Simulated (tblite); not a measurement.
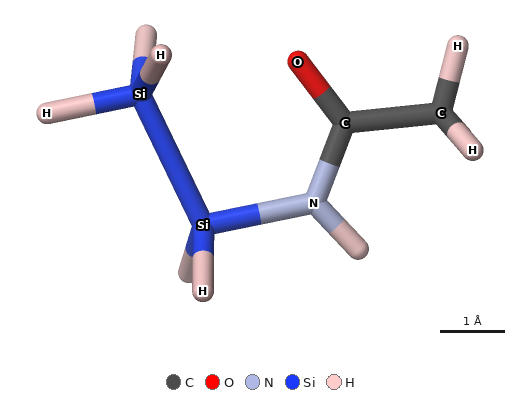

*The structure as given in the input (stick view, seen at a tilt).*

**C2H9NOSi2: molecular dynamics (part 1 of 3)**

- system: C2H9NOSi2, SMILES CC(=O)N[SiH2][SiH3]
- method: GFN2-xTB Langevin dynamics, gas phase (tblite 0.8.0)

**The input**
```
{"job": {"kind": "md", "xc": "GFN2-xTB", "basis": "xTB", "temperature": 300, "steps": 2000, "every": 50}, "charge": 0, "multiplicity": 1}
C      2.450587     0.605613    -0.069062
C      0.956398     0.384596     0.009856
O      0.164371     1.307374    -0.091805
N      0.556010    -0.881776     0.196765
Si    -1.162141    -1.315693     0.301948
Si    -2.285317     0.683857     0.062887
H      2.922472     0.275053     0.854216
H      2.654513     1.661514    -0.221021
H      2.865856     0.032650    -0.896260
H      1.286240    -1.572331     0.270745
H     -1.255834    -2.358174    -0.733716
H     -1.192284    -2.048738     1.578318
H     -3.723358     0.317469     0.153285
H     -2.087806     1.622085     1.163609
H     -2.154123     1.294490    -1.256365
```

The first line tells a small driver script what to run in tblite; the rest is the geometry in Å.

Command:
```bash
OMP_NUM_THREADS=1 python <driver script> task.json out
```

**What the program printed**
```
t/fs     T/K      E/eV
    0.0   239.3   -526.61692
   25.0   130.3   -526.19523
   50.0   195.8   -526.23319
   75.0   232.2   -526.27640
  100.0   233.4   -526.23458
  125.0   230.4   -526.19209
  150.0   276.0   -526.26550
  175.0   288.1   -526.20434
  200.0   248.9   -526.04424
  225.0   255.4   -526.19371
  250.0   227.4   -526.32003
  275.0   166.9   -526.20176
  300.0   231.2   -526.03268
  325.0   352.2   -526.14461
  350.0   420.6   -526.05207
  375.0   298.7   -526.03614
  400.0   268.8   -525.95622
  425.0   292.0   -526.08166
  450.0   321.3   -526.00609
  475.0   366.2   -526.10238
  500.0   290.6   -526.05284
  525.0   318.0   -526.28659
  550.0   229.8   -526.14752
  575.0   306.0   -526.15614
  600.0   300.5   -526.20946
  625.0   301.5   -526.16502
  650.0   307.2   -526.08678
  675.0   203.6   -526.02097
  700.0   196.0   -525.98831
  725.0   353.5   -526.16205
  750.0   391.2   -526.13954
  775.0   268.4   -526.11148
  800.0   271.8   -526.13162
  825.0   308.1   -526.17491
  850.0   294.6   -526.15096
  875.0   316.3   -526.06878
  900.0   284.9   -525.97824
  925.0   334.8   -526.00295
  950.0   414.7   -526.17230
  975.0   280.5   -525.84921
 1000.0   299.2   -525.94439
```

**Trajectory as extended XYZ (Å, eV, eV/Å), 41 frames, from step=0 to step=40**
```
15
Properties=species:S:1:pos:R:3:forces:R:3 step=0 time_fs=0.0 energy=-526.61692 temperature=239.3
C     2.4506    0.6056   -0.0691   -0.0024  -0.0048   0.0011
C     0.9564    0.3846    0.0099   -0.0037  -0.0023  -0.0020
O     0.1644    1.3074   -0.0918   -0.0071  -0.0005  -0.0007
N     0.5560   -0.8818    0.1968   -0.0010  -0.0021   0.0008
Si   -1.1621   -1.3157    0.3019    0.0062   0.0043  -0.0019
Si   -2.2853    0.6839    0.0629    0.0047  -0.0074   0.0048
H     2.9225    0.2751    0.8542    0.0042  -0.0023   0.0066
H     2.6545    1.6615   -0.2210    0.0045   0.0011  -0.0038
H     2.8659    0.0326   -0.8963    0.0000   0.0046   0.0002
H     1.2862   -1.5723    0.2707   -0.0020   0.0024  -0.0027
H    -1.2558   -2.3582   -0.7337   -0.0010   0.0017   0.0013
H    -1.1923   -2.0487    1.5783   -0.0009   0.0013   0.0008
H    -3.7234    0.3175    0.1533    0.0022   0.0006  -0.0022
H    -2.0878    1.6221    1.1636    0.0000   0.0017   0.0009
H    -2.1541    1.2945   -1.2564   -0.0037   0.0017  -0.0031
15
Properties=species:S:1:pos:R:3:forces:R:3 step=1 time_fs=25.0 energy=-526.19523 temperature=130.3
C     2.4240    0.5450   -0.0975   -0.5786  -0.6251  -3.2634
C     0.9368    0.4087   -0.0041   -0.7943   0.7840   0.2757
O     0.2043    1.3955   -0.1415    0.4621  -1.2583   0.0807
N     0.5056   -0.8213    0.3098   -0.3161  -0.5916  -0.4051
Si   -1.2121   -1.3300    0.2865    0.5062  -0.1515   1.1351
Si   -2.2318    0.6853    0.0396   -0.1293   0.1057  -1.4083
H     2.9197    0.0025    0.6335    0.9161  -0.8636   1.2146
H     2.6109    1.5770   -0.0689    0.6885   1.2509   0.0449
H     2.7273    0.1412   -1.1577   -0.3450   0.6690   1.7842
H     1.2517   -1.5085    0.3119   -0.2672   0.0433   0.1251
H    -1.4339   -2.3600   -0.6999    0.1935  -0.2939  -0.5064
H    -1.2719   -2.1748    1.5507    0.0897   0.4935  -0.4772
H    -3.6571    0.2557    0.1417    0.0190   0.3037  -0.0546
H    -1.9322    1.6237    1.0594   -0.0873   0.5537   0.6956
H    -2.0091    1.3040   -1.3346   -0.3573  -0.4198   0.7592
15
Properties=species:S:1:pos:R:3:forces:R:3 step=2 time_fs=50.0 energy=-526.23319 temperature=195.8
C     2.3976    0.5481   -0.1528    0.0780   1.1316  -0.2002
C     0.8926    0.4380    0.0260   -0.2913  -0.2800  -0.6958
O     0.1153    1.3545   -0.1997    0.3410   0.2265  -0.0956
N     0.4321   -0.7782    0.3105    0.5727  -1.0724   0.6262
Si   -1.2580   -1.3606    0.3127    0.3625   1.3337  -1.3620
Si   -2.2050    0.7481    0.0242    0.2843   0.4843   0.6952
H     2.9197   -0.0528    0.5972   -0.0406   0.1874  -0.2260
H     2.6416    1.6484   -0.0172    0.0342  -1.3553  -0.3509
H     2.6835    0.1933   -1.1861   -0.3328   0.5029   1.1206
H     1.1638   -1.4413    0.5494   -0.1978   0.0373  -0.1555
H    -1.1552   -2.2370   -0.9022   -0.1728   0.0381   0.5284
H    -1.3476   -2.0972    1.5197   -0.0095  -0.6677   0.7584
H    -3.6342    0.5656    0.2478   -0.5502  -0.1194   0.2389
H    -1.8784    1.8941    0.9736   -0.3078  -0.7391  -0.5441
H    -2.2341    0.9695   -1.4052    0.2301   0.2921  -0.3375
15
Properties=species:S:1:pos:R:3:forces:R:3 step=3 time_fs=75.0 energy=-526.27640 temperature=232.2
C     2.3098    0.5445   -0.1631    0.2357   0.4812   2.5919
C     0.8210    0.3761   -0.0738    0.9318  -1.1183   1.1695
O     0.1153    1.3316   -0.2341   -1.4521   0.9095  -0.4782
N     0.3882   -0.8360    0.3493    0.6707  -0.1227  -0.5257
Si   -1.3130   -1.2844    0.3003    0.0543  -0.5325   1.4438
Si   -2.2247    0.7597    0.0157   -0.8430   1.0097   0.9060
H     2.8043   -0.0157    0.6596   -0.2033  -0.0080  -0.6775
H     2.5806    1.5904    0.0277   -0.2188  -0.1247  -0.3753
H     2.6298    0.2428   -1.0967    0.8612  -0.6178  -1.7493
H     1.1196   -1.5414    0.4420   -0.3563   0.3446  -0.0104
H    -1.4397   -2.2262   -0.7695    0.0044  -0.5450  -0.6726
H    -1.4184   -2.2009    1.5346    0.0846   0.6809  -0.6723
H    -3.6824    0.5455    0.2861    0.0065  -0.1518  -0.1702
H    -2.0472    1.8683    0.9894    0.1986  -0.3570  -0.1948
H    -2.1800    1.2358   -1.3347    0.0257   0.1518  -0.5849
15
Properties=species:S:1:pos:R:3:forces:R:3 step=4 time_fs=100.0 energy=-526.23458 temperature=233.4
C     2.3502    0.6129   -0.1248   -0.7945  -1.3579  -0.2382
C     0.8456    0.3824    0.0033   -0.0870  -0.4417  -0.9252
O     0.0504    1.2731   -0.2641    0.3127   0.2105   0.6607
N     0.4123   -0.8829    0.1952    0.8670  -0.0771   0.2366
Si   -1.3278   -1.2368    0.3302   -0.1222  -0.3558  -1.0534
Si   -2.3479    0.8256    0.0308    0.2093  -0.5472  -1.9871
H     2.8764    0.0736    0.6494    0.2033  -0.3051  -0.0377
H     2.5982    1.6285   -0.0561    0.0953   1.4137   0.1013
H     2.6179    0.2695   -1.1340    0.1244  -0.0943   0.3926
H     1.1332   -1.6153    0.2675   -0.5750   0.6599   0.0488
H    -1.4974   -2.3468   -0.6809    0.1306   0.4476   0.2620
H    -1.3722   -2.0016    1.5550    0.0283  -0.1564   0.5434
H    -3.8140    0.5029    0.0347    0.2434   0.2182  -0.0720
H    -2.0690    1.4251    1.2757    0.1023   0.9287   0.9324
H    -1.9876    1.5394   -1.3053   -0.7380  -0.5432   1.1358
15
Properties=species:S:1:pos:R:3:forces:R:3 step=5 time_fs=125.0 energy=-526.19209 temperature=230.4
C     2.3183    0.6265    0.0020    0.1719   0.9451  -1.4558
C     0.8492    0.3445   -0.0961   -1.1897   1.0189   0.1120
O     0.0428    1.2759   -0.2077    0.5431  -0.4772  -0.1877
N     0.4185   -0.9060    0.0872    0.1981   0.1387  -0.0705
Si   -1.3189   -1.2106    0.3239    0.0386   0.7033   0.3372
Si   -2.4338    0.8007    0.0607   -0.5085   0.9774   0.0815
H     2.6112    0.2606    0.9561    0.7447  -0.4224   0.4811
H     2.4150    1.7304   -0.0080    0.1049  -0.5456   0.0355
H     2.9171    0.2444   -0.8725   -0.6155   0.0434   1.0980
H     1.1532   -1.5416    0.3362    0.0182  -0.4217  -0.1004
H    -1.5348   -2.3251   -0.5667   -0.0454  -0.4192  -0.1796
H    -1.2391   -1.6086    1.7367   -0.1462  -0.3105   0.0507
H    -3.8882    0.4448   -0.1179    0.1649  -0.1800   0.5273
H    -2.3383    1.7918    1.2558   -0.0328  -0.9115  -0.8584
H    -2.4656    1.6237   -1.1672    0.5538  -0.1388   0.1291
15
Properties=species:S:1:pos:R:3:forces:R:3 step=6 time_fs=150.0 energy=-526.26550 temperature=276.0
C     2.3069    0.5547    0.0807    0.4493   1.6553  -1.8772
C     0.8303    0.3835   -0.0704   -0.3947  -1.4162  -0.1054
O     0.0405    1.2922   -0.1710   -0.3089   0.9710   0.1427
N     0.3858   -0.9055   -0.0453   -0.1108   0.6815   0.0889
Si   -1.3389   -1.1875    0.3518    0.6285  -1.6640   0.4132
Si   -2.4837    0.7418    0.0518   -0.7709  -0.7594   0.3908
H     2.5340    0.4031    1.1010    0.5158  -0.3744   0.8651
H     2.5927    1.6207   -0.1941   -0.3661  -1.1287   0.3905
H     2.8509   -0.0960   -0.6200   -0.1187   0.0302   0.5740
H     1.0979   -1.5998   -0.2007   -0.1428  -0.1861   0.2906
H    -1.5945   -2.3211   -0.5804    0.0029   0.2432   0.0709
H    -1.3032   -1.9915    1.6852    0.1095   0.7039  -0.7539
H    -3.9147    0.2650    0.2922    0.4355   0.2911  -0.2395
H    -2.3112    1.7653    1.0216    0.1759   0.6200   0.5714
H    -2.3399    1.2053   -1.2820   -0.1048   0.3326  -0.8222
15
Properties=species:S:1:pos:R:3:forces:R:3 step=7 time_fs=175.0 energy=-526.20434 temperature=288.1
C     2.3362    0.5181    0.0342   -1.2883  -0.2481   1.1336
C     0.8235    0.3906   -0.0143   -0.0325  -0.7248  -0.6217
O     0.0772    1.3339   -0.0961   -0.2987   0.9429   0.0941
N     0.3140   -0.8666   -0.0669    2.1512  -0.4018   0.2379
Si   -1.3029   -1.2665    0.3689   -1.7203   0.5253  -1.1384
Si   -2.4829    0.7508    0.0372    0.6548  -0.7064  -0.8281
H     2.6116    0.5117    1.0894    0.1616   0.1575  -0.0609
H     2.6654    1.3950   -0.4501    0.2639   0.9832  -0.3225
H     2.7287   -0.3327   -0.4306    0.8529  -1.1715  -0.6533
H     1.0173   -1.6186   -0.0379   -0.4664   0.5479  -0.0505
H    -1.6544   -2.2509   -0.7177    0.1830   0.1837   0.4685
H    -1.1809   -1.9880    1.5935    0.0788  -0.4702   0.7618
H    -3.8507    0.4673    0.4894   -0.2159   0.0203  -0.1230
H    -2.0792    1.9516    0.7382   -0.1225   0.1439   0.0431
H    -2.4309    0.8174   -1.5032   -0.2016   0.2181   1.0592
15
Properties=species:S:1:pos:R:3:forces:R:3 step=8 time_fs=200.0 energy=-526.04424 temperature=248.9
C     2.3405    0.5251   -0.0870   -0.9772  -1.7015   1.0731
C     0.8201    0.3159   -0.1265    0.0324   1.9924   0.7335
O     0.1507    1.3617   -0.1008   -0.3696  -1.5703  -0.3131
N     0.3537   -0.9237    0.0219   -1.2001   1.0981  -0.2869
Si   -1.3929   -1.2950    0.3468    1.2436   0.2190   0.7604
Si   -2.4554    0.7284    0.0673   -0.6225   0.3996   0.4269
H     2.5415    0.5563    1.0324    0.2183   0.2179  -1.4655
H     2.5125    1.4352   -0.6080    0.5953   0.5437  -0.0317
H     2.8217   -0.3525   -0.5398    0.2355   0.4915   0.1815
H     1.0929   -1.5658   -0.0178    0.6168  -1.2697   0.0482
H    -1.6584   -2.4023   -0.5305   -0.1541  -0.3685  -0.6473
H    -1.0996   -2.0843    1.5945   -0.3320   0.4027  -0.0855
H    -3.9163    0.3875    0.2871    0.3790   0.0071   0.2489
H    -2.2583    2.0437    0.6976    0.0768  -0.4466   0.3572
H    -2.5843    1.1390   -1.2955    0.2578  -0.0154  -0.9997
15
Properties=species:S:1:pos:R:3:forces:R:3 step=9 time_fs=225.0 energy=-526.19371 temperature=255.4
C     2.3814    0.4597   -0.2648   -1.4473   0.5257  -0.3835
C     0.8368    0.2981   -0.1089    0.9314   0.9061  -0.4413
O     0.0751    1.2394   -0.2300    0.1368   0.7241   0.1266
N     0.3657   -0.9100    0.0814    1.2605  -2.1506   0.3637
Si   -1.3382   -1.2331    0.3169   -0.7589  -1.0538  -0.0049
Si   -2.4507    0.7382    0.0508   -0.0324  -0.3024  -0.4574
H     2.8421    0.4004    0.7393   -0.1520   0.3403  -0.7281
H     2.4195    1.4783   -0.7671    0.7548  -1.3223   0.7588
H     2.7629   -0.3661   -0.8995   -0.1137   0.7438   0.3219
H     1.1061   -1.6360    0.0714   -0.9217   0.4187   0.1875
H    -1.4790   -2.3415   -0.6786   -0.0065   0.2375   0.2757
H    -1.5497   -1.8974    1.6400    0.3783   0.1386  -0.3258
H    -3.8905    0.4799    0.3545    0.1054  -0.0098  -0.4052
H    -2.1488    1.5599    1.1852    0.2649   0.6453   0.2911
H    -2.2069    1.1576   -1.3469   -0.3995   0.1588   0.4210
15
Properties=species:S:1:pos:R:3:forces:R:3 step=10 time_fs=250.0 energy=-526.32003 temperature=227.4
C     2.2808    0.3812   -0.4774   -1.2224   1.5324  -0.3291
C     0.7715    0.2585   -0.2165    1.4958   1.2070  -0.0272
O     0.0207    1.2162   -0.2551   -0.0163   0.0519  -0.2706
N     0.4288   -0.9409    0.1873   -0.6399  -0.8741  -0.0674
Si   -1.3036   -1.2355    0.3437   -0.3830   0.2256  -0.1872
Si   -2.4276    0.7719    0.0398    0.3845   0.4335   0.1786
H     2.7396    0.1043    0.4342    0.7271   0.1472   0.9563
H     2.4996    1.4338   -0.7835    0.0893  -1.0414   0.2449
H     2.5714   -0.3438   -1.1950    0.2797  -0.3264  -0.9200
H     1.1760   -1.6154    0.2262   -0.1778  -0.1551  -0.0043
H    -1.5466   -2.3263   -0.6117    0.0612  -0.0876   0.0691
H    -1.2416   -1.7245    1.6948   -0.1984  -0.4615   0.5838
H    -3.8316    0.3172    0.1667   -0.1090   0.1832   0.0008
H    -2.1994    1.8658    1.0345   -0.1469  -0.5839  -0.1844
H    -2.2889    1.4561   -1.2492   -0.1439  -0.2508  -0.0432
15
Properties=species:S:1:pos:R:3:forces:R:3 step=11 time_fs=275.0 energy=-526.20176 temperature=166.9
C     2.3042    0.3883   -0.6500   -1.6852  -2.3142   0.8271
C     0.8082    0.2802   -0.1966    0.8923   1.7470  -1.0910
O     0.0361    1.2387   -0.3315    0.7005  -0.8824   0.2612
N     0.4216   -0.9249    0.1444   -0.8301  -1.2614   1.1096
Si   -1.3328   -1.2396    0.4622    0.0201  -0.2084   0.8305
Si   -2.4015    0.7556    0.0381   -0.6607   0.0827   0.2722
H     2.9821   -0.0829    0.0475    0.0194   0.0185   0.5099
H     2.5656    1.3700   -0.7971    0.5308   2.0142  -0.5920
H     2.3549   -0.2478   -1.5295    0.0583   0.3659  -0.4100
H     1.1349   -1.6096    0.3927   -0.2925   0.3155  -0.3330
H    -1.4992   -2.4234   -0.3507   -0.0412  -0.3178  -0.4533
H    -1.4862   -1.9126    1.8392    0.3741   0.5897  -0.6410
H    -3.8921    0.5153    0.0899    0.2283  -0.2371   0.2662
H    -2.2822    1.7314    1.1446    0.2296  -0.1247  -0.3548
H    -2.4375    1.1803   -1.3488    0.4562   0.2125  -0.2014
15
Properties=species:S:1:pos:R:3:forces:R:3 step=12 time_fs=300.0 energy=-526.03268 temperature=231.2
C     2.2691    0.4361   -0.7110    1.5239  -2.0578   0.2550
C     0.8380    0.3101   -0.3208    1.1031  -0.7223   0.6393
O     0.1262    1.2594   -0.4000   -1.9270   2.0216  -0.2639
N     0.4484   -0.8196    0.2760   -0.9042  -1.5108  -0.6800
Si   -1.2834   -1.2851    0.5142    0.5616   0.4497  -1.3650
Si   -2.3750    0.6459    0.0088   -0.1841   0.2760   0.2757
H     2.8921   -0.3161   -0.1278   -0.5737   0.9868  -0.3177
H     2.6239    1.4417   -0.5190    0.0194  -0.0756  -0.3891
H     2.3938    0.0691   -1.7410   -0.0385   0.7234   0.0811
H     0.9287   -1.6474   -0.0371    0.6943   0.0550   0.3399
H    -1.4967   -2.3600   -0.5413    0.1586   0.2487   0.6848
H    -1.0386   -1.7178    1.8402   -0.1856  -0.6713   0.9437
H    -3.8021    0.3522    0.3283    0.0826   0.1146  -0.2269
H    -1.9945    1.7230    0.8919   -0.0945   0.2367   0.2853
H    -2.2063    1.1139   -1.3517   -0.2360  -0.0747  -0.2621
```

Run time: the tblite run behind this (15 atoms in its input) took 9.8 s on one thread of Arm Neoverse V2, with a peak memory of 0.18 GiB. The host was shared with other jobs, which can slow a run.
